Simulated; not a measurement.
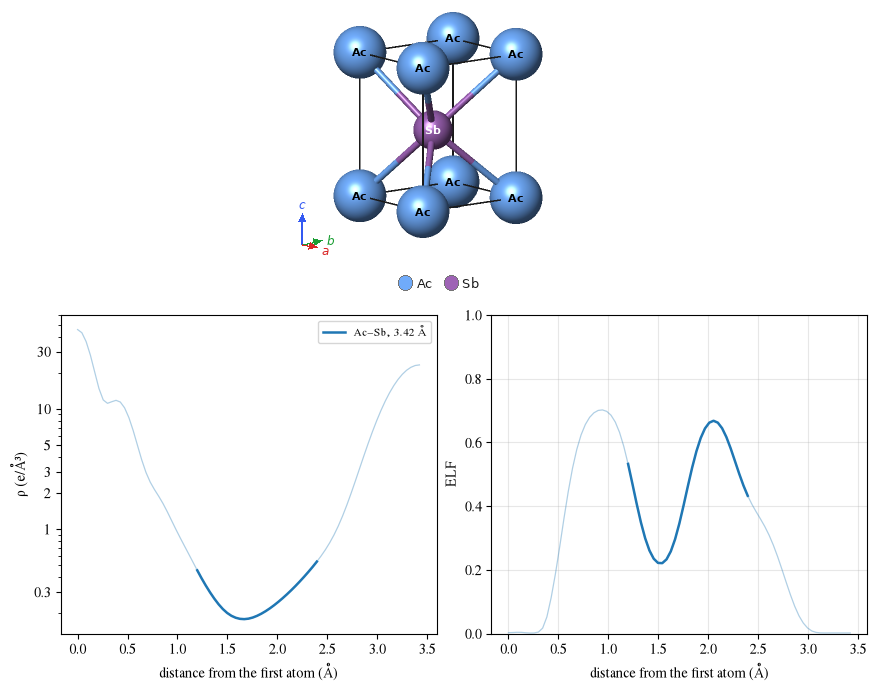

Figure. AcSb. Valence charge density (pseudo) and ELF along straight lines between neighbouring atoms. Thin, pale parts lie inside the atomic spheres. The structure is drawn too.

Space group P-6m2; started from the WC prototype, which need not be the ambient phase.

All numbers below come from DFT r2SCAN, scalar-relativistic, plane waves, PAW.

Core electrons are frozen (PAW), and the valence fields are smoothed inside the atomic spheres.

Q: What can be read from the curves?

A: Ac–Sb (3.42 Å): the density is about 0.18 e/Å³ at the midpoint; the ELF peaks at about 0.65 in the valence shell of Sb, 1.4 Å from its nucleus, and drops to about 0.20 between the two atoms.

The r2SCAN single point behind this (2 atoms in its input) took 23 s (wall time) on 2 threads of Arm Neoverse V1. The host was shared, so the time is rough. The program was a development build.
